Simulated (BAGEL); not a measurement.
# CH4ClSi (SMILES [CH2][SiH2]Cl): UHF/6-31G(d) (density fitting with qzvpp-jkfit, spherical functions)

Aim: the energy change on altering one bond length of CH4ClSi at UHF/6-31G* (density fitting with qzvpp-jkfit, spherical functions), from 2 runs. 

The results are computed with BAGEL 1.2.2.

3 further runs of the same task are left out: 1 that didn't finish, 2 set aside as unsound or not needed.

### Step 1. The system as given

CH4ClSi has 7 atoms, charge 0, and is taken as a doublet. As SMILES, `[CH2][SiH2]Cl`. The coordinates come from a PBE0-D4/def2-TZVP relaxation. This is one conformer, not always the lowest.

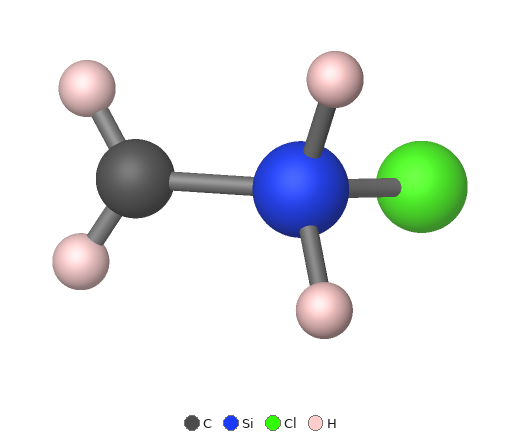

The structure, seen from a chosen angle (carbon dark grey, silicon blue, chlorine green, hydrogen pink).

### Step 2. The energy at UHF/6-31G(d) (density fitting with qzvpp-jkfit, spherical functions)

File input.json:

```json
{ "bagel" : [

{
  "title" : "molecule",
  "basis" : "6-31gs.json",
  "df_basis" : "qzvpp-jkfit",
  "angstrom" : true,
  "geometry" : [
    { "atom" : "C", "xyz" : [      -0.956100,       0.088100,      -0.602700 ] },
    { "atom" : "Si", "xyz" : [       0.657000,       0.049300,       0.264700 ] },
    { "atom" : "Cl", "xyz" : [       0.631500,      -1.390200,       1.747300 ] },
    { "atom" : "H", "xyz" : [      -1.161100,      -0.521500,      -1.476700 ] },
    { "atom" : "H", "xyz" : [      -1.796100,       0.671900,      -0.240300 ] },
    { "atom" : "H", "xyz" : [       0.934800,       1.344000,       0.929100 ] },
    { "atom" : "H", "xyz" : [       1.751200,      -0.309700,      -0.667000 ] }
  ]
},

{ "title" : "uhf", "nopen" : 1 },

{ "title" : "print", "file" : "orbitals.molden", "orbitals" : true }

]}
```

The basis set 6-31G* is read from a file made from the Basis Set Exchange's data (not shown).

Command:

```
BAGEL_NUM_THREADS=1 BAGEL input.json > input.out
```

The program printed:

```text
* using 1 threads per process

  ===============================================================
  ===============================================================

  *** Geometry ***

  { "atom" : "C", "xyz" : [     -1.806767,      0.166485,     -1.138938 ] },
  { "atom" : "Si", "xyz" : [      1.241550,      0.093163,      0.500211 ] },
  { "atom" : "Cl", "xyz" : [      1.193362,     -2.627097,      3.301918 ] },
  { "atom" : "H", "xyz" : [     -2.194161,     -0.985492,     -2.790559 ] },
  { "atom" : "H", "xyz" : [     -3.394137,      1.269707,     -0.454101 ] },
  { "atom" : "H", "xyz" : [      1.766516,      2.539792,      1.755745 ] },
  { "atom" : "H", "xyz" : [      3.309288,     -0.585248,     -1.260447 ] },

  Number of auxiliary basis functions:      403

  Since a DF basis is specified, we compute 2- and 3-index integrals:
    o Being stored without compression. Storage requirement is 0.011 GB

  Number of basis functions:       58
  Number of electrons      :       41

    * METHOD: MOLECULE                             0.15

  *** Open-shell HF ***

  === Nuclear Repulsion ===
   138.1738606608

      * DIIS with orbital gradients will be used.

  === UHF iteration (6-31gs.json) ===
      0       -788.53463682          0.02362463           0.06
      1       -788.59471546          0.00716420           0.06
      2       -788.60105989          0.00250490           0.06
      3       -788.60191603          0.00068292           0.06
      4       -788.60212644          0.00014783           0.06
      5       -788.60217310          0.00005038           0.06
      6       -788.60218145          0.00001670           0.06
      7       -788.60218299          0.00000800           0.06
      8       -788.60218345          0.00000203           0.06
      9       -788.60218348          0.00000073           0.06
     10       -788.60218348          0.00000027           0.06
     11       -788.60218348          0.00000009           0.06
     12       -788.60218348          0.00000003           0.06
     13       -788.60218348          0.00000002           0.06
     14       -788.60218348          0.00000001           0.06
    * SCF iteration converged.

    * S^2 (UHF) is 0.7600

    * Permanent dipole moment:
           (    0.304039,    -0.549873,     0.729246) a.u.

    * METHOD: UHF                                  1.01

    * METHOD: PRINT                                0.01

  ===============================================================
```

Wall time 1.3 s (1 thread of Arm Neoverse V1, shared host).

### Step 3. The distorted shape, same level

File input.json:

```json
{ "bagel" : [

{
  "title" : "molecule",
  "basis" : "6-31gs.json",
  "df_basis" : "qzvpp-jkfit",
  "angstrom" : true,
  "geometry" : [
    { "atom" : "C", "xyz" : [      -0.925351,       0.179538,      -0.471602 ] },
    { "atom" : "Si", "xyz" : [       0.687749,       0.140738,       0.395798 ] },
    { "atom" : "Cl", "xyz" : [       0.662249,      -1.298762,       1.878398 ] },
    { "atom" : "H", "xyz" : [      -1.161100,      -0.521500,      -1.476700 ] },
    { "atom" : "H", "xyz" : [      -1.765351,       0.763338,      -0.109202 ] },
    { "atom" : "H", "xyz" : [       0.965549,       1.435438,       1.060198 ] },
    { "atom" : "H", "xyz" : [       1.781949,      -0.218262,      -0.535902 ] }
  ]
},

{
  "title" : "uhf",
  "nopen" : 1
},

{
  "title" : "print",
  "file" : "orbitals.molden",
  "orbitals" : true
}

]}
```

The basis set 6-31G* is read from a file made from the Basis Set Exchange's data (not shown).

Command:

```
BAGEL_NUM_THREADS=1 BAGEL input.json > input.out
```

The program printed:

```text
* using 1 threads per process

  ===============================================================
  ===============================================================

  *** Geometry ***

  { "atom" : "C", "xyz" : [     -1.748660,      0.339278,     -0.891199 ] },
  { "atom" : "Si", "xyz" : [      1.299657,      0.265956,      0.747950 ] },
  { "atom" : "Cl", "xyz" : [      1.251469,     -2.454304,      3.549658 ] },
  { "atom" : "H", "xyz" : [     -2.194161,     -0.985492,     -2.790559 ] },
  { "atom" : "H", "xyz" : [     -3.336030,      1.442500,     -0.206362 ] },
  { "atom" : "H", "xyz" : [      1.824623,      2.712585,      2.003484 ] },
  { "atom" : "H", "xyz" : [      3.367396,     -0.412455,     -1.012708 ] },

  Number of auxiliary basis functions:      403

  Since a DF basis is specified, we compute 2- and 3-index integrals:
    o Being stored without compression. Storage requirement is 0.011 GB

  Number of basis functions:       58
  Number of electrons      :       41

    * METHOD: MOLECULE                             0.17

  *** Open-shell HF ***

  === Nuclear Repulsion ===
   137.5571367005

      * DIIS with orbital gradients will be used.

  === UHF iteration (6-31gs.json) ===
      0       -788.52023457          0.02293774           0.07
      1       -788.57921489          0.00700053           0.08
      2       -788.58570006          0.00250737           0.09
      3       -788.58664729          0.00072474           0.09
      4       -788.58693958          0.00017015           0.08
      5       -788.58702873          0.00005067           0.07
      6       -788.58704920          0.00001681           0.06
      7       -788.58705448          0.00000853           0.09
      8       -788.58705700          0.00000288           0.09
      9       -788.58705758          0.00000123           0.09
     10       -788.58705770          0.00000055           0.08
     11       -788.58705771          0.00000029           0.09
     12       -788.58705772          0.00000011           0.08
     13       -788.58705772          0.00000004           0.07
     14       -788.58705772          0.00000002           0.07
     15       -788.58705772          0.00000001           0.07
     16       -788.58705772          0.00000001           0.07
    * SCF iteration converged.

    * S^2 (UHF) is 0.7637

    * Permanent dipole moment:
           (    0.289186,    -0.564480,     0.698180) a.u.

    * METHOD: UHF                                  1.53

    * METHOD: PRINT                                0.01

  ===============================================================
```

Wall time 1.9 s (1 thread of Arm Neoverse V1, shared host).

### Step 4. Outcome

Level: UHF/6-31G* (density fitting with qzvpp-jkfit, spherical functions).

| quantity | value |
| --- | --- |
| first shape: total energy | -788.60218 Eh |
| first shape: dipole moment | 2.45 D |
| first shape: ⟨S²⟩ | 0.760 |
| distorted shape: total energy | -788.58706 Eh |
| distorted shape: dipole moment | 2.40 D |
| distorted shape: ⟨S²⟩ | 0.764 |
| energy change with the C1–H4 bond stretched from 1.085 to 1.248 Å | 0.412 eV |

With the C1–H4 bond stretched from 1.085 to 1.248 Å the energy rises by 0.41 eV (9.5 kcal/mol). The first shape isn't relaxed at this level, so the change isn't measured from a minimum.
